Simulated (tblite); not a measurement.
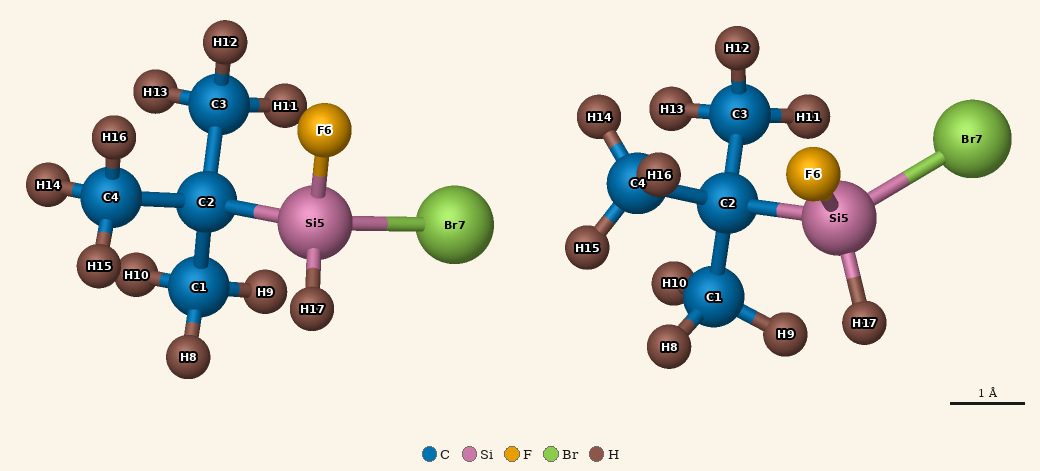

Two geometries of C4H10BrFSi, drawn at one scale. One is the start of a relaxation, the other its converged end. A ball-and-stick model, seen at a tilt.

Method: GFN2-xTB geometry optimisation, gas phase (tblite). 

Which one is relaxed?

Answer. The left one is the relaxed one. The atom that moves furthest after the best rigid fit is Br7 (1.18 Å). By element the largest moves are Br 1.18 Å, H 1.06 Å, F 0.82 Å, C 0.23 Å, Si 0.16 Å. Among the contacts that change: Si5–F6 1.671 → 1.607 Å, Si5–Br7 2.246 → 2.202 Å, C2–C3 1.491 → 1.533 Å, C2–Si5 1.863 → 1.904 Å. Among the angles between lasting bonds that change: C2–Si5–H17 110.0° → 117.4°, H11–C3–H13 113.5° → 108.0°, C2–C1–H8 105.8° → 111.0°. Among other motions, groups turn about C2–C4 by about 55°, C2–Si5 by about 45°, C1–C2 by about 30°. After 133 geometry steps the energy has fallen by 73.9 kJ/mol. Cost: 1.8 s on 1 thread of Arm Neoverse N1, on a shared host.
